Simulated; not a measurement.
# Zr: a trial structure relaxed, part 2 of 4

Aim: relax Zr from this start, trigonal selenium type (P3_121, No. 152), and see where it ends.

DFT r2SCAN, scalar-relativistic, plane waves, PAW. The steps go on from the part before.

### 3 Rough relaxation on the coarse mesh

input.yaml reads:

```yaml
crystal:
  lattice:
    - [4.1829782961, 0.0, 0.0]
    - [-2.0914891481, 3.622565468, 0.0]
    - [0.0, 0.0, 4.7457289016]
  atoms:
    - { symbol: Zr, position: [0.2254, 0.0, 0.3333333333] }
    - { symbol: Zr, position: [0.0, 0.2254, 0.6666666667] }
    - { symbol: Zr, position: [0.7746, 0.7746, 0.0] }
basis:
  ecutwfc: 500
kpoints:
  mp_grid: { grid: [6, 6, 4] }
hamiltonian:
  xc: r2scan
scf:
  occupations: { method: gaussian, width: 0.1 }
  lower_state_search: "off"
output:
  forces: true
  stress: true
  eigenvalues: true
relax:
  adjacent_minimum: "off"
  f_tol: 0.04
  max_steps: 70
  cell: { stress_tol: 0.4 }
```

What it wrote:

```text
Warning: RAYON_NUM_THREADS=1 ignored (pool sized by the plan → 1); use --threads N
Engine: dft, x86_64-unknown-linux-gnu
Pseudopotentials: kind: paw
Pseudopotential: Zr, paw, valence charge 12, recommended cutoff 500 eV (meta_gga), Zr.paw
Functional definition: r2SCAN
  parameter k0 = 0.174
  parameter k1 = 0.065
  parameter a1 = 4.9479
  exchange = r2scan_x(k0 = k0, k1 = k1, a1 = a1)
  correlation = r2scan_c
Crystal: 3 atoms, lattice volume = 71.913 Å³
Basis set: ecut = 500 eV, 1847 PW (Γ), exchange–correlation on 128×128×144 points (64 copies of the dense FFT grid, shifted against one another)
Bands: 22, of which v1, the nominal top of the filled ones, is band 18 counted from 1 (17 counted from 0)
Symmetry: 6 space group operations
Space group: P3121 (ITA 152), of the structure as read, at distance tolerance 4.2e-5 Å
k-points: 24 of 144 (time reversal used)
Non-local potential: Zr, projectors of the file, l = 0: 3, l = 1: 2, l = 2: 2, l = 3: 2
PAW form: soft (Blöchl's): semilocal exchange-correlation on the pseudo side does not see the compensation charge
PAW frozen core: Zr, regenerated for the run's functional (the file was generated under x = pbe(κ = 0.804, μ = 0.2195149727645171), c = pbe(β = 0.06672455060314922))
PAW one-centre angular grid: Zr, 590 points (default); XC on 160 Gauss nodes
Initial density: superposition of atomic densities (neutral atoms: chi_scale 0, normalization atom), corrected by the library's trained network
Initial wavefunctions: pseudopotential atomic-orbital guess
Functional: x = r2scan, c = r2scan; τ floored in thin density (d = 2e-4 eV/Å³)
SCF iter   1: F=-12579.712029 eV  HF=-12579.616953 eV  |F-HF|=9.51e-2  |Δ(HF+E_count)|=         —  Δρ=1.57e-2  dr2=9.40e-2  dr2_τ=8.99e-2  ethr=1.77e-3  ⟨swp⟩=4.4  Hψ=2160  notcnv=0
preconditioner: auto → Kerker (q_TF=auto, 2.431 Å⁻¹)  [metal: Δε(μ)=0.037 eV  Ē_g=3.186 eV  σ=0.100 eV  W_gap=0.20  n_scr=20 (ndim 8)  ℏωp=15.2 eV  f_vac=0.000  D(μ)=1.86/eV (n_scr^D=8)]
SCF iter   2: F=-12579.733652 eV  HF=-12579.725501 eV  |F-HF|=8.15e-3  |Δ(HF+E_count)|=   1.09e-1  Δρ=9.55e-3  dr2=3.57e-2  dr2_τ=1.42e-3  ethr=2.61e-4  ⟨swp⟩=2.0  Hψ=1275  notcnv=0
SCF iter   3: F=-12579.739854 eV  HF=-12579.738412 eV  |F-HF|=1.44e-3  |Δ(HF+E_count)|=   1.29e-2  Δρ=1.75e-3  dr2=2.13e-3  dr2_τ=1.63e-4  ethr=9.91e-5  ⟨swp⟩=3.0  Hψ=1146  notcnv=0
SCF iter   4: F=-12579.740225 eV  HF=-12579.740127 eV  |F-HF|=9.76e-5  |Δ(HF+E_count)|=   1.72e-3  Δρ=5.38e-4  dr2=2.16e-4  dr2_τ=1.02e-5  ethr=5.92e-6  ⟨swp⟩=3.0  Hψ=1079  notcnv=0
SCF iter   5: F=-12579.740275 eV  HF=-12579.740266 eV  |F-HF|=8.57e-6  |Δ(HF+E_count)|=   1.39e-4  Δρ=1.07e-4  dr2=8.14e-6  dr2_τ=2.07e-6  ethr=6.00e-7  ⟨swp⟩=2.5  Hψ=940  notcnv=0
SCF iter   6: F=-12579.740279 eV  HF=-12579.740278 eV  |F-HF|=8.30e-7  |Δ(HF+E_count)|=   1.13e-5  Δρ=3.72e-5  dr2=8.06e-7  dr2_τ=3.62e-8  ethr=2.26e-8  ⟨swp⟩=2.5  Hψ=892  notcnv=0
SCF iter   7: F=-12579.740279 eV  HF=-12579.740279 eV  |F-HF|=5.69e-8  |Δ(HF+E_count)|=   9.66e-7  Δρ=8.37e-6  dr2=4.49e-8  dr2_τ=1.85e-9  ethr=2.78e-10  ⟨swp⟩=5.9  Hψ=2408  notcnv=0
SCF 1 converged in 7 iterations: F = -12579.740279 eV  dr2 = 4.49e-8
relax step   1: F+E_penalty+E_count = -12579.74027876 eV  Δ(F+E_penalty+E_count) = +0.000e0 eV  max|allowed force component| = 3.953e0 eV/Å  Δτ_max = 0.0000 Å  P = +8.286 GPa  Ω = 71.913 Å³  (7 SCF iters, dr2 threshold 1.00e-7 eV, accepted)
Crystal: 3 atoms, lattice volume = 66.715 Å³
Basis set: ecut = 500 eV, 1667 PW (Γ), exchange–correlation on 128×128×144 points (64 copies of the dense FFT grid, shifted against one another)
Initial density: handed on by an earlier stage of this run
Initial wavefunctions: those handed on with the density
SCF iter   1: F=-12580.453056 eV  HF=-12581.150841 eV  |F-HF|=6.98e-1  |Δ(HF+E_count)|=         —  Δρ=3.52e-2  dr2=1.26e0  dr2_τ=5.71e0  ethr=3.10e-3  ⟨swp⟩=6.4  Hψ=2597  notcnv=0
preconditioner: auto → Kerker (q_TF=auto, 2.462 Å⁻¹)  [metal: Δε(μ)=0.022 eV  Ē_g=3.046 eV  σ=0.100 eV  W_gap=0.12  n_scr=20 (ndim 8)  ℏωp=15.7 eV  f_vac=0.000  D(μ)=4.85/eV (n_scr^D=58)]
SCF iter   2: F=-12581.085968 eV  HF=-12581.106087 eV  |F-HF|=2.01e-2  |Δ(HF+E_count)|=   4.48e-2  Δρ=1.57e-2  dr2=1.56e-1  dr2_τ=1.91e-2  ethr=3.10e-3  ⟨swp⟩=2.1  Hψ=1076  notcnv=0
SCF iter   3: F=-12581.119279 eV  HF=-12581.127837 eV  |F-HF|=8.56e-3  |Δ(HF+E_count)|=   2.18e-2  Δρ=6.22e-3  dr2=3.29e-2  dr2_τ=1.53e-3  ethr=4.33e-4  ⟨swp⟩=3.0  Hψ=1080  notcnv=0
SCF iter   4: F=-12581.127666 eV  HF=-12581.128070 eV  |F-HF|=4.03e-4  |Δ(HF+E_count)|=   2.33e-4  Δρ=1.94e-3  dr2=3.34e-3  dr2_τ=7.02e-5  ethr=9.13e-5  ⟨swp⟩=2.1  Hψ=794  notcnv=0
SCF iter   5: F=-12581.128545 eV  HF=-12581.128592 eV  |F-HF|=4.66e-5  |Δ(HF+E_count)|=   5.22e-4  Δρ=5.37e-4  dr2=2.82e-4  dr2_τ=7.49e-6  ethr=9.27e-6  ⟨swp⟩=2.7  Hψ=981  notcnv=0
SCF iter   6: F=-12581.128610 eV  HF=-12581.128614 eV  |F-HF|=4.10e-6  |Δ(HF+E_count)|=   2.20e-5  Δρ=1.38e-4  dr2=1.99e-5  dr2_τ=7.82e-7  ethr=7.83e-7  ⟨swp⟩=2.5  Hψ=829  notcnv=0
SCF iter   7: F=-12581.128615 eV  HF=-12581.128615 eV  |F-HF|=5.78e-7  |Δ(HF+E_count)|=   1.38e-6  Δρ=5.28e-5  dr2=2.79e-6  dr2_τ=7.68e-8  ethr=5.54e-8  ⟨swp⟩=2.8  Hψ=930  notcnv=0
SCF iter   8: F=-12581.128616 eV  HF=-12581.128616 eV  |F-HF|=1.24e-7  |Δ(HF+E_count)|=   2.67e-7  Δρ=1.64e-5  dr2=2.99e-7  dr2_τ=4.71e-9  ethr=8.33e-10  ⟨swp⟩=3.2  Hψ=2266  notcnv=0
SCF 2 converged in 8 iterations: F = -12581.128616 eV  dr2 = 2.99e-7
relax step   2: F+E_penalty+E_count = -12581.12861560 eV  Δ(F+E_penalty+E_count) = -1.388e0 eV  max|allowed force component| = 2.911e0 eV/Å  Δτ_max = 0.1876 Å  P = +8.994 GPa  Ω = 66.715 Å³  energy of the carried Pulay correction = +1.906e-3 eV  (8 SCF iters, dr2 threshold 3.00e-7 eV, accepted)
Crystal: 3 atoms, lattice volume = 67.920 Å³
Basis set: ecut = 500 eV, 1727 PW (Γ), exchange–correlation on 128×128×144 points (64 copies of the dense FFT grid, shifted against one another)
SCF iter   1: F=-12581.697089 eV  HF=-12581.594147 eV  |F-HF|=1.03e-1  |Δ(HF+E_count)|=         —  Δρ=3.54e-2  dr2=1.36e0  dr2_τ=6.32e0  ethr=3.10e-3  ⟨swp⟩=6.8  Hψ=2713  notcnv=0
preconditioner: auto → Kerker (q_TF=auto, 2.454 Å⁻¹)  [metal: Δε(μ)=0.064 eV  Ē_g=2.948 eV  σ=0.100 eV  W_gap=0.35  n_scr=20 (ndim 8)  ℏωp=15.6 eV  f_vac=0.000  D(μ)=3.89/eV (n_scr^D=28)]
SCF iter   2: F=-12582.435344 eV  HF=-12582.419554 eV  |F-HF|=1.58e-2  |Δ(HF+E_count)|=   8.25e-1  Δρ=1.24e-2  dr2=9.26e-2  dr2_τ=2.17e-2  ethr=3.10e-3  ⟨swp⟩=3.0  Hψ=1331  notcnv=0  defer=1
SCF iter   3: F=-12582.450402 eV  HF=-12582.458275 eV  |F-HF|=7.87e-3  |Δ(HF+E_count)|=   3.87e-2  Δρ=6.19e-3  dr2=3.08e-2  dr2_τ=9.29e-4  ethr=2.57e-4  ⟨swp⟩=2.8  Hψ=829  notcnv=0  defer=1
SCF iter   4: F=-12582.458904 eV  HF=-12582.459326 eV  |F-HF|=4.22e-4  |Δ(HF+E_count)|=   1.05e-3  Δρ=1.23e-3  dr2=1.41e-3  dr2_τ=3.80e-5  ethr=8.55e-5  ⟨swp⟩=2.1  Hψ=806  notcnv=0  defer=1
SCF iter   5: F=-12582.459395 eV  HF=-12582.459416 eV  |F-HF|=2.08e-5  |Δ(HF+E_count)|=   8.95e-5  Δρ=3.38e-4  dr2=1.07e-4  dr2_τ=4.29e-6  ethr=3.92e-6  ⟨swp⟩=3.0  Hψ=1001  notcnv=0  defer=1
SCF iter   6: F=-12582.459418 eV  HF=-12582.459422 eV  |F-HF|=3.77e-6  |Δ(HF+E_count)|=   6.48e-6  Δρ=1.09e-4  dr2=1.33e-5  dr2_τ=2.46e-7  ethr=2.97e-7  ⟨swp⟩=2.2  Hψ=708  notcnv=0  defer=1
SCF iter   7: F=-12582.459422 eV  HF=-12582.459422 eV  |F-HF|=3.70e-7  |Δ(HF+E_count)|=   1.02e-7  Δρ=3.51e-5  dr2=1.40e-6  dr2_τ=2.82e-8  ethr=3.69e-8  ⟨swp⟩=2.4  Hψ=785  notcnv=0  defer=1
SCF iter   8: F=-12582.459422 eV  HF=-12582.459422 eV  |F-HF|=6.69e-8  |Δ(HF+E_count)|=   5.41e-8  Δρ=1.14e-5  dr2=1.54e-7  dr2_τ=3.03e-9  ethr=8.33e-10  ⟨swp⟩=5.5  Hψ=2518  notcnv=0
SCF 3 converged in 8 iterations: F = -12582.459422 eV  dr2 = 1.54e-7
relax step   3: F+E_penalty+E_count = -12582.45942222 eV  Δ(F+E_penalty+E_count) = -1.331e0 eV  max|allowed force component| = 6.420e-1 eV/Å  Δτ_max = 0.1947 Å  P = +5.097 GPa  Ω = 67.920 Å³  energy of the carried Pulay correction = +1.452e-3 eV  (8 SCF iters, dr2 threshold 3.00e-7 eV, accepted)
[... from here on, the SCF cycles and remarks between the steps are left out ...]
relax step   4: F+E_penalty+E_count = -12583.12330593 eV  Δ(F+E_penalty+E_count) = -6.639e-1 eV  max|allowed force component| = 4.361e-2 eV/Å  Δτ_max = 0.0654 Å  P = +1.741 GPa  Ω = 69.496 Å³  energy of the carried Pulay correction = +8.689e-4 eV  (7 SCF iters, dr2 threshold 3.00e-7 eV, accepted)
relax step   5: F+E_penalty+E_count = -12583.57789911 eV  Δ(F+E_penalty+E_count) = -4.546e-1 eV  max|allowed force component| = 1.998e-1 eV/Å  Δτ_max = 0.0226 Å  P = +1.246 GPa  Ω = 68.678 Å³  energy of the carried Pulay correction = +1.170e-3 eV  (6 SCF iters, dr2 threshold 3.00e-7 eV, accepted)
relax step   6: F+E_penalty+E_count = -12583.96298347 eV  Δ(F+E_penalty+E_count) = -3.851e-1 eV  max|allowed force component| = 8.877e-2 eV/Å  Δτ_max = 0.0085 Å  P = +1.532 GPa  Ω = 67.546 Å³  energy of the carried Pulay correction = +1.592e-3 eV  (8 SCF iters, dr2 threshold 3.00e-7 eV, accepted)
relax step   7: F+E_penalty+E_count = -12584.34296138 eV  Δ(F+E_penalty+E_count) = -3.800e-1 eV  max|allowed force component| = 7.783e-2 eV/Å  Δτ_max = 0.0011 Å  P = +2.907 GPa  Ω = 66.358 Å³  energy of the carried Pulay correction = +2.043e-3 eV  (8 SCF iters, dr2 threshold 3.00e-7 eV, accepted)
relax step   8: F+E_penalty+E_count = -12584.64819039 eV  Δ(F+E_penalty+E_count) = -3.052e-1 eV  max|allowed force component| = 2.503e-3 eV/Å  Δτ_max = 0.0087 Å  P = +3.374 GPa  Ω = 66.240 Å³  energy of the carried Pulay correction = +2.088e-3 eV  (8 SCF iters, dr2 threshold 3.00e-7 eV, accepted)
relax step   9: F+E_penalty+E_count = -12584.73851007 eV  Δ(F+E_penalty+E_count) = -9.032e-2 eV  max|allowed force component| = 6.111e-2 eV/Å  Δτ_max = 0.0188 Å  P = -1.813 GPa  Ω = 70.510 Å³  energy of the carried Pulay correction = +5.006e-4 eV  (7 SCF iters, dr2 threshold 3.00e-7 eV, accepted)
relax step  10: F+E_penalty+E_count = -12584.74869026 eV  Δ(F+E_penalty+E_count) = -1.018e-2 eV  max|allowed force component| = 1.584e-3 eV/Å  Δτ_max = 0.0198 Å  P = +0.993 GPa  Ω = 68.492 Å³  energy of the carried Pulay correction = +1.239e-3 eV  (7 SCF iters, dr2 threshold 3.00e-7 eV, accepted)
relax step  11: F+E_penalty+E_count = -12584.75822854 eV  Δ(F+E_penalty+E_count) = -9.538e-3 eV  max|allowed force component| = 1.530e-3 eV/Å  Δτ_max = 0.0006 Å  P = -0.126 GPa  Ω = 69.303 Å³  energy of the carried Pulay correction = +9.395e-4 eV  (8 SCF iters, dr2 threshold 3.00e-7 eV, accepted)
Basis set: ecut = 500 eV, 1763 PW (Γ), exchange–correlation on 160×160×96 points (64 copies of the dense FFT grid, shifted against one another)
Initial wavefunctions: pseudopotential atomic-orbital guess (no wavefunctions were taken with the density)
iter 1 solved again at ethr=2.79e-7 eV; its pass at ethr=3.10e-3 eV (dr2=1.00e-4 eV) is discarded
SCF iter   1: F=-12584.771847 eV  HF=-12584.771601 eV  |F-HF|=2.46e-4  |Δ(HF+E_count)|=         —  Δρ=1.26e-3  dr2=1.34e-4  dr2_τ=8.22e-4  ethr=2.79e-7  ⟨swp⟩=3.0  Hψ=3755  notcnv=0
preconditioner: auto → none  [metal: Δε(μ)=0.044 eV  Ē_g=2.756 eV  σ=0.100 eV  W_gap=0.24  n_scr=8 (ndim 8)  ℏωp=15.5 eV  f_vac=0.000  D(μ)=5.45/eV (n_scr^D=56)]
SCF iter   2: F=-12584.771859 eV  HF=-12584.771808 eV  |F-HF|=5.11e-5  |Δ(HF+E_count)|=   2.07e-4  Δρ=6.28e-4  dr2=3.14e-5  dr2_τ=4.09e-5  ethr=2.79e-7  ⟨swp⟩=3.0  Hψ=1165  notcnv=0
SCF iter   3: F=-12584.771863 eV  HF=-12584.771862 eV  |F-HF|=3.16e-7  |Δ(HF+E_count)|=   5.39e-5  Δρ=4.58e-5  dr2=5.86e-7  dr2_τ=2.56e-7  ethr=8.73e-8  ⟨swp⟩=2.8  Hψ=1165  notcnv=0
SCF iter   4: F=-12584.771864 eV  HF=-12584.771863 eV  |F-HF|=5.22e-8  |Δ(HF+E_count)|=   1.22e-6  Δρ=1.15e-5  dr2=3.11e-8  dr2_τ=1.20e-8  ethr=1.63e-9  ⟨swp⟩=2.8  Hψ=1007  notcnv=0
SCF iter   5: F=-12584.771864 eV  HF=-12584.771864 eV  |F-HF|=3.19e-9  |Δ(HF+E_count)|=   6.08e-8  Δρ=1.81e-6  dr2=4.98e-9  dr2_τ=4.59e-10  ethr=5.33e-12  ⟨swp⟩=5.1  Hψ=2089  notcnv=0
SCF iter   6: F=-12584.771864 eV  HF=-12584.771864 eV  |F-HF|=2.15e-9  |Δ(HF+E_count)|=  1.27e-11  Δρ=1.11e-6  dr2=2.91e-9  dr2_τ=5.74e-11  ethr=5.33e-12  ⟨swp⟩=4.0  Hψ=1703  notcnv=0
SCF iter   7: F=-12584.771864 eV  HF=-12584.771864 eV  |F-HF|=1.91e-10  |Δ(HF+E_count)|=  4.98e-10  Δρ=4.05e-7  dr2=3.01e-10  dr2_τ=3.72e-12  ethr=5.33e-12  ⟨swp⟩=4.0  Hψ=1630  notcnv=0
SCF 12 converged in 7 iterations: F = -12584.771864 eV  dr2 = 3.01e-10
relax step  12: F+E_penalty+E_count = -12584.77186352 eV  Δ(F+E_penalty+E_count) = -1.363e-2 eV  max|allowed force component| = 1.538e-3 eV/Å  Δτ_max = 0.0000 Å  P = -0.019 GPa  Ω = 69.303 Å³  stress off target by 1.99e-1 GPa  SCF on the basis re-selected at this cell (its energy is not comparable with the rows above)  (7 SCF iters)
basis re-selected at this cell: Δ(F+E_penalty+E_count) = -1.363e-2 eV, ΔP = +0.107 GPa vs the last step (what re-selecting the basis moved, of the pressure what is left beyond the Pulay correction that the steps carried, after the strain that the cell walked since its last selection, with what the two solves' SCF thresholds leave and, on support functions, any second-order correction that the steps lacked; it is no measure of the basis error at this ecutwfc). The dense FFT grid was sized anew with the basis: this SCF ran on 40×40×24 points, the steps before it on 32×32×36, so part of this shift can come from that change (see relax.cell in the input reference). This SCF's stress stands 1.99e-1 GPa from its target on what of the cell is left free (relax.cell.stress_tol is 4.00e-1 GPa) and its largest allowed force component is 1.54e-3 eV/Å (relax.f_tol is 4.00e-2 eV/Å): within both
SCF converged after 7 iterations
Free energy (F): -12584.771864 eV
Harris-Foulkes:  -12584.771864 eV  (|F-HF|=1.91e-10)
Internal energy: -12584.744584 eV  (E = F + TS)
E sigma→0 (E₀):  -12584.758224 eV
Entropy (-TS):   -0.027280 eV (-9.093 meV/atom)
Fermi energy:    13.852750 eV
--- Per-component energies (eV) ---
  E_band       = -313.411006
  E_kinetic    = 996.201625
  E_local      = -1862.767660  (includes V_loc(G=0)·N_el)
  E_nonlocal   = 240.771408
  E_hartree    = 574.874878
  E_xc         = -465.452087
  E_vxc        = -631.188740  (∫ρ·V_xc dr)
  E_paw        = -8913.409622  (= ΣΔE_a)
  E_vpaw       = -243.587436  (= ΣTr[D̂ρ^β])
  E_aug_tail   = 0.000027  (compensation charges beyond the density's cutoff)
  E_vtau       = 37.410192  (kinetic-family band-sum trace: ∫τ·v_τ [+ j·A + Jᵃ·Aᵃ] dr)
  E_ewald      = -3154.468929
  E_core_change = -0.494225  (= ΣΔE_core)
  E_smearing   = -0.027280  (= −TS)
  E_closure    = -0.000000  (closes the sum)
  Σ components = -12584.771864   (vs F -12584.771864, Δ=0.00e0)
--- Forces (eV/Å), atoms counted from 1 ---
  atom   1  Zr    -0.00153816    -0.00000000    -0.00000000
  atom   2  Zr     0.00076908    -0.00133209     0.00000000
  atom   3  Zr     0.00076908     0.00133209     0.00000000
  max |Σ_I F_I| component: 1.81e-20 eV/Å
--- Stress (GPa, compression-positive) ---
        0.070866      -0.000000       0.000000
       -0.000000       0.070866      -0.000000
        0.000000      -0.000000      -0.199067
  P = ⅓ Tr σ = -0.0191 GPa (-0.191 kbar)
--- Band table (eV; the first three rows and the last of 24) ---
  k-point 0: bands = ["-36.3366", "-36.1489", "-36.1489", "-13.8478", "-13.8459", "-13.8459", "-13.8441", "-13.2305", "-13.2305", "-13.1347", "-13.1347", "-13.1029", "8.1570", "12.5627", "12.5627", "13.3727", "13.3747", "13.3747", "13.3767", "15.1467", "15.1965", "15.1965"]
  k-point 1: bands = ["-36.2765", "-36.1549", "-36.0928", "-13.8606", "-13.8606", "-13.6531", "-13.6531", "-13.6336", "-13.5139", "-13.5131", "-13.1861", "-13.1861", "9.5248", "12.0193", "12.0193", "13.2711", "13.2711", "13.3073", "14.3473", "14.3473", "15.2290", "16.8293"]
  k-point 2: bands = ["-36.1809", "-36.1809", "-36.0510", "-13.9402", "-13.9402", "-13.8269", "-13.8269", "-13.8216", "-13.3736", "-13.3723", "-13.3723", "-13.3710", "11.1101", "11.1101", "12.2905", "12.2905", "13.1843", "13.1863", "13.1863", "13.1883", "18.1361", "18.1385"]
  k-point 23: bands = ["-36.1381", "-36.1376", "-36.1376", "-14.0759", "-14.0753", "-14.0753", "-13.5463", "-13.5463", "-13.5461", "-13.3230", "-13.3218", "-13.3218", "11.6065", "11.6073", "11.6073", "13.7036", "13.7044", "13.7044", "14.2190", "14.2190", "14.2234", "16.2414"]
--- Relaxed structure (11 steps of the walk, 11 accepted, 1 SCFs on fresh bases) ---
  F+E_penalty+E_count = -12584.77186352 eV   max|allowed force component| = 1.538e-3 eV/Å   (the final SCF, on the basis selected at the relaxed cell)
  cell:  # Å, volume = 69.3034 Å³
    - [5.082314419405826, 3.5074234485220014e-11, -2.0759381136535823e-17]
    - [-2.5411572097332877, 4.401413397207868, 1.8550874354710365e-17]
    - [-2.355221281683717e-17, 1.0704630019275446e-17, 3.0981405657045773]
  atoms:
    - { symbol: Zr, position: [0.3335503366432184, -8.866339187426293e-19, 0.3333333333333333] }
    - { symbol: Zr, position: [-2.5476837969759772e-17, 0.33355033664321837, 0.6666666666666666] }
    - { symbol: Zr, position: [0.6664496633567818, 0.6664496633567819, -2.614162816130806e-18] }
```

It took 1.9 min on 1 thread of an x86-64 CPU, shared host; peak memory 0.54 GiB.

The steps of the relaxation:

```csv
step,E - E(step 1) (eV/cell),largest force component (eV/Å),pressure (GPa),volume (Å³)
1,0.0000,3.9528,8.29,71.91
2,-1.3883,2.9111,8.99,66.72
3,-2.7191,0.6420,5.10,67.92
4,-3.3830,0.0436,1.74,69.50
5,-3.8376,0.1998,1.25,68.68
6,-4.2227,0.0888,1.53,67.55
7,-4.6027,0.0778,2.91,66.36
8,-4.9079,0.0025,3.37,66.24
9,-4.9982,0.0611,-1.81,70.51
10,-5.0084,0.0016,0.99,68.49
11,-5.0179,0.0015,-0.13,69.30
12,-5.0316,0.0015,-0.02,69.30
```

Step 1 is the start. Step 12 repeats the geometry before it on a plane-wave basis chosen anew for that cell, so its energy need not be comparable with the rows above.

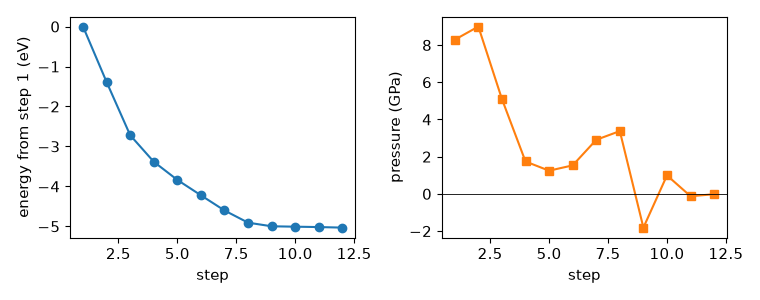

Energy and pressure along the relaxation.

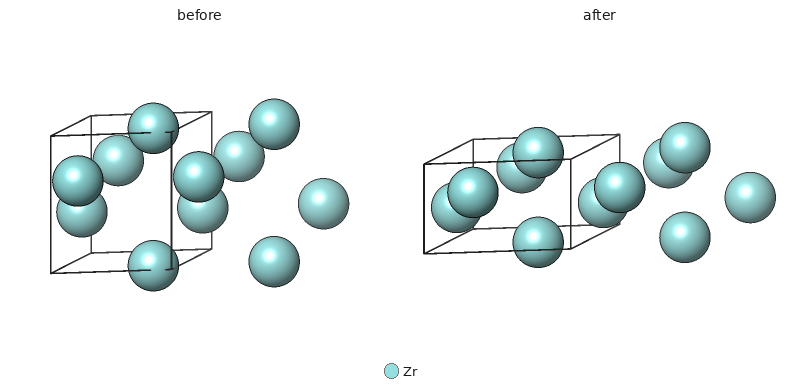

The structure before (left) and after (right) the relaxation, drawn at the same scale.

|  | before | after | change |
| --- | --- | --- | --- |
| a (Å) | 4.183 | 5.082 | +21.5 % |
| b (Å) | 4.183 | 5.082 | +21.5 % |
| c (Å) | 4.746 | 3.098 | -34.7 % |
| volume (Å³/atom) | 23.97 | 23.10 | -3.6 % |
| shortest distance (Å) | 2.274 | 3.098 | +36.3 % |
| space group (0.01 Å) | P3_121 | R-3m | changed |

The run keeps the 6 symmetry operations of the start, so it could not have lowered the symmetry.

[end of part 2 of 4]
